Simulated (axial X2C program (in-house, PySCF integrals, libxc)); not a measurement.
Relativistic diatomic calculation, with input and output: ITe⁻

ITe⁻, single determinant with Ω = 0. Computed at this level: PBE0, two-component X2C with atomic mean-field Coulomb and Gaunt terms, I dyall-acv3z, Te dyall-acv3z (cores contracted) (axial X2C program (in-house, PySCF integrals, libxc)).

**The input**
```
{"zs": [53, 52], "q": -1, "bas": ["dyall-acv3z", "dyall-acv3z"], "levels": ["PBE0", "HF", "B3LYP"], "cc": true, "r0": 2.69, "thr": -1.0, "nmax": 90, "npts": 10, "nst": 2, "ntry": 6}
```

The line is the task of a batch: nuclear charges, charge, bases, the levels to run, a first guess of the distance and further settings. This report covers PBE0 with spin-orbit coupling. The log is that of the reference distance 2.787 Å, started from orbitals converged before.

Hardware: 1 thread of INTEL XEON PLATINUM @ 2.30GHz (Emerald Rapids), 24 GiB of memory available, shared host.

The run was one of a batch that the task file lists, launched with:
```bash
python <driver script> task.json out
```

**Output**
```
two-component X2C + atomic mean field  PBE0
basis functions 280  fitting functions 1387  grid points 5806
iter        total energy     max residual
   1     -13903.112690330     4.35e-05
   2     -13903.112690338     2.76e-05
   3     -13903.112690339     3.58e-06
converged
one-electron -20126.16835186  Coulomb 6068.39075842  exact exchange -88.76820868  xc functional -271.48586903  nuclear repulsion 523.29113502  atomic mean-field constant -8.37215422
```

**The points of the curve**

```tsv
R (Å)	E (hartree)	dipole (D; origin at the first atom, positive when the second is positive)	highest filled (eV)	lowest empty (eV)
2.620	−13903.108376	−8.31	−0.40	2.51
2.703	−13903.111798	−8.37	−0.50	2.29
2.787	−13903.112690	−8.41	−0.60	2.06
2.885	−13903.111506	−8.42	−0.71	1.78
2.982	−13903.108780	−8.39	−0.83	1.51
```

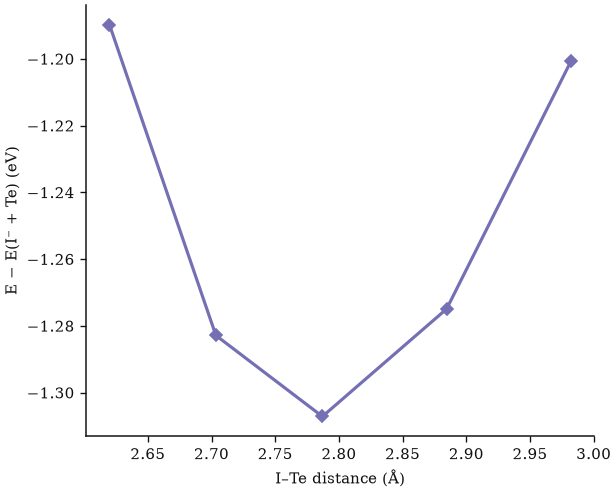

Fig. 1: Energy at 5 bond lengths, for one set of occupations held fixed; the line joins the points. A polynomial of degree 3 through 5 points gives rₑ = 2.782 Å, ωₑ = 172.9 cm⁻¹ and Bₑ = 0.03394 cm⁻¹. The minimum lies 1.31 eV below I⁻ + Te, each computed as one determinant at the same level.

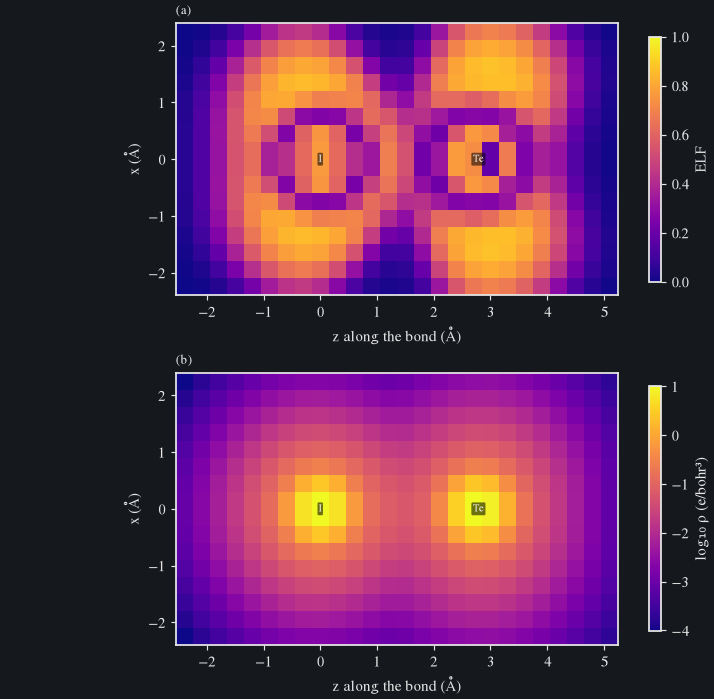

Fig. 2: (a) electron localisation function; (b) electron density on a logarithmic scale, in a plane that holds the axis, at 2.79 Å, on points 0.3 Å apart (one half computed, the other mirrored); the structure near the nuclei is finer than these points.

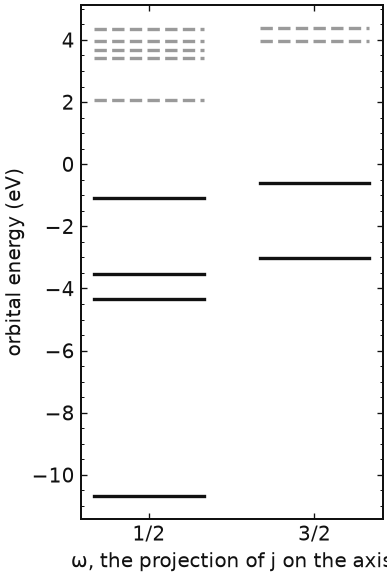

Fig. 3: Orbital energies near the frontier at 2.79 Å, filled (solid) and empty (dashed); the Kramers partners at −ω are degenerate and not drawn. The highest filled spinor (3/2; 78 % Te p, 11 % I p) lies at −0.60 eV, the lowest empty one (1/2; 50 % Te p, 24 % I p) at 2.06 eV.

**Results in brief**

- outcome: converged
- bond length rₑ: 2.782 Å
- ωₑ: 172.9 cm⁻¹
- energy at the minimum: −13903.11269 hartree
- depth below the fragments: 1.31 eV
- wall time: 9 s
- peak memory: 1.1 GiB

**Remarks**

Limits: 5 of the 10 points asked for were kept.
